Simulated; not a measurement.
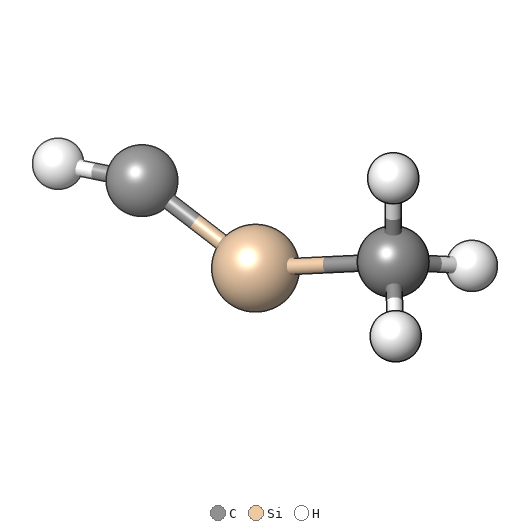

The geometry was computed by an optimisation with PBE-D4/def2-SVP. No frequency run is at hand to confirm it as a minimum. Level of theory: RKS PBE-D4/def2-SVP.

What does the calculation give?

The species is C2H4Si.
- dipole moment: 2.31 D
- dispersion correction: −11.0 kJ/mol

Run time: the run behind this (7 atoms in its input) needed 19 s on 2 threads of Arm Neoverse V1. The host was shared, so the time is rough. The program was a development build.
